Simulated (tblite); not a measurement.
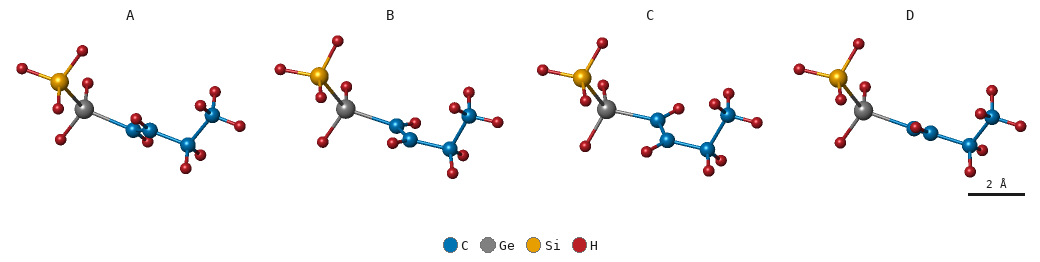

4 geometries from one relaxation of C$_{4}$H$_{12}$GeSi, in shuffled order. Style: ball-and-stick. Shown from a free direction.

Level of theory: GFN2-xTB geometry optimisation, gas phase in tblite. 

**Put them in the order of the run, from the start to the converged end.**

C, B, D, A. They are steps 0, 45, 70, 154, at +6.11 kcal/mol, +1.32 kcal/mol, +0.36 kcal/mol relative to the last. After 154 geometry steps the energy has fallen by 6.11 kcal/mol. The atom that moves furthest after the best rigid fit is an H atom (1.30 Å). By element the largest moves are H 1.30 Å, C 0.41 Å, Si 0.18 Å, Ge 0.11 Å. Among the contacts that change: Ge–H 1.559 → 1.515 Å, Ge–Si 2.304 → 2.336 Å, C–Ge 1.920 → 1.950 Å, C–H 1.109 → 1.088 Å. Among the angles between lasting bonds that change: H–Ge–H 109.6° → 100.7°, Si–Ge–H 109.3° → 114.6°, Si–Ge–H 109.8° → 114.3°. Among other motions, groups turn about C–Ge by about 55°, C–C by about 55°. Cost: 1.8 s on 1 thread of Arm Neoverse N1 (shared host).
